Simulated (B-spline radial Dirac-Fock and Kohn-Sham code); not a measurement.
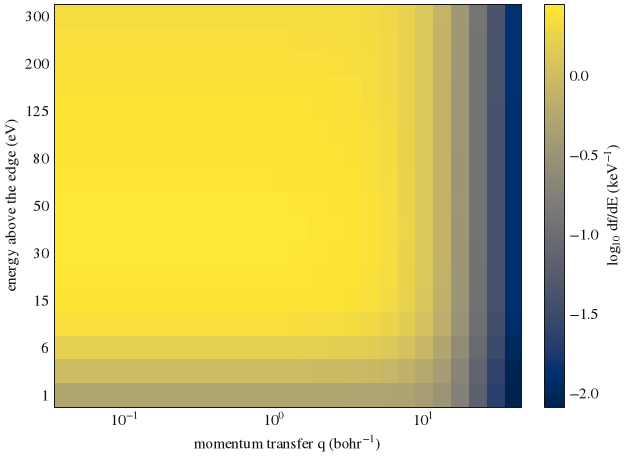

Figure. The generalised oscillator strength of one subshell against momentum transfer and energy above the edge (a Bethe surface; one row an energy, not to scale). It refers to neutral Pa, M5 (3d5/2) edge at 3442.0 eV. Computed with a radial B-spline solver: first Born approximation, a Dirac–Hartree–Slater potential with a Latter tail, continuum alone (no white lines).

At 300 eV above the edge the optical limit (small q) is 2.23 keV⁻¹; the strength is flat at small q (the dipole region) and has dropped to half near q ≈ 11 bohr⁻¹. At 80 eV above the edge the optical limit is 2.66 keV⁻¹.
